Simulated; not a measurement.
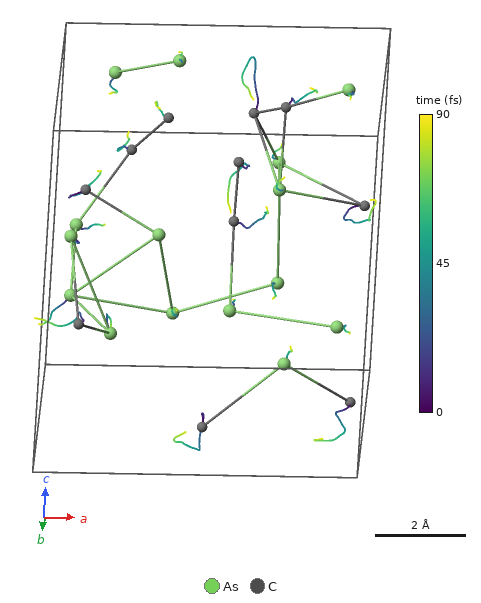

Molecular dynamics of an amorphous cell of composition As15C11 (26 atoms in the cell), 90 fs long. It starts from the last geometry of an earlier run, with fresh velocities. Lines trace each atom's path, coloured by time; spheres stand at the starting positions. Seen from a free direction in the simulation cell.

Method: DFT PBE, scalar-relativistic, plane waves, PAW. Set-up: plane-wave cutoff 420 eV; k-point mesh 1 × 1 × 1; Fermi-Dirac smearing 0.248 eV; set temperature 2880 K; time step 2 fs.

Input
```yaml
crystal:
  lattice:
    - [7.267348, 0.081347, 0.221867]
    - [0.081347, 7.68651, -0.054249]
    - [0.221867, -0.054249, 8.028222]
  atoms:
    - { symbol: As, position: [0.7149615089, 0.7879673646, 0.4987536502] }
    - { symbol: As, position: [0.3995071771, 0.9028768251, 0.4418392055] }
    - { symbol: As, position: [0.0798552993, 0.7881030643, 0.4523295725] }
    - { symbol: As, position: [0.3581327474, 0.0789444635, 0.9201486977] }
    - { symbol: As, position: [0.7452787439, 0.5460384217, 0.1861827659] }
    - { symbol: As, position: [0.8931055883, 0.1181508851, 0.1613073735] }
    - { symbol: As, position: [0.8866975992, 0.1949646921, 0.8803222364] }
    - { symbol: As, position: [0.2044431446, 0.5324629643, 0.2623051791] }
    - { symbol: As, position: [0.0869997909, 0.9502398851, 0.7098204962] }
    - { symbol: As, position: [0.5618759502, 0.2294163949, 0.2388593847] }
    - { symbol: As, position: [0.0601394633, 0.2972810062, 0.4699554202] }
    - { symbol: As, position: [0.3364656744, 0.5957235726, 0.5729652388] }
    - { symbol: As, position: [0.6968294021, 0.7893112119, 0.8512222302] }
    - { symbol: As, position: [0.6983236044, 0.5304078938, 0.6898796267] }
    - { symbol: As, position: [0.1670406593, 0.3367610564, 0.9639898358] }
    - { symbol: C, position: [0.1014242637, 0.5390702223, 0.6830347778] }
    - { symbol: C, position: [0.3460799935, 0.6867305313, 0.9444410359] }
    - { symbol: C, position: [0.5562538288, 0.1338509526, 0.4705268855] }
    - { symbol: C, position: [0.5580799457, 0.023454662, 0.609172865] }
    - { symbol: C, position: [0.7001092857, 0.3868936097, 0.886566393] }
    - { symbol: C, position: [0.9598039806, 0.7363321817, 0.1374465144] }
    - { symbol: C, position: [0.5066401898, 0.6593549645, 0.0331318057] }
    - { symbol: C, position: [0.9662358114, 0.6773235254, 0.6939291232] }
    - { symbol: C, position: [0.6056329853, 0.5480875804, 0.9184724482] }
    - { symbol: C, position: [0.2418058403, 0.8554309361, 0.9023208164] }
    - { symbol: C, position: [0.0994794443, 0.2544262545, 0.199703821] }
  symmetry: { detect: false }
basis:
  ecutwfc: 420
  xc_grid: 1
kpoints:
  mp_grid: { grid: [1, 1, 1], shift: [0.25, 0.25, 0.25] }
hamiltonian:
  xc: pbe
scf:
  occupations: { method: fermi_dirac, width: 0.2482 }
  lower_state_search: "off"
  convergence: { dr2_threshold: 1.0e-05 }
output:
  forces: true
  stress: true
md:
  timestep: 2.0
  n_steps: 45
  ensemble: nvt_langevin
  friction: 0.03
  temperature: 2880.0
  initial_velocities: maxwell_boltzmann
  seed: 36079
```

Command:
```bash
dft run input.yaml --threads 2 --pin off --max-ram 5120MiB --backend cpu --events-out ev --progress --plain --runs-dir out
```

> How do the atoms move?

In the second half of the run the atoms are, in the root-mean-square, this far from where they began (common drift taken out): C 0.88 Å, As 0.40 Å. The run lasts only 90 fs, too short to tell vibration from diffusion. Bond changes: 8 As–C bonds break between 32 fs and 88 fs; 6 As–C bonds form between 62 fs and 86 fs; one C–C bond forms at about 66 fs; one As–As bond breaks at about 72 fs.

Limits of the set-up: the periodic images lie only 7.3 Å apart, so the values are limited by the cell's size.

The run took 6.4 min on 2 threads of Arm Neoverse N1 (shared host), peak memory 0.77 GiB.
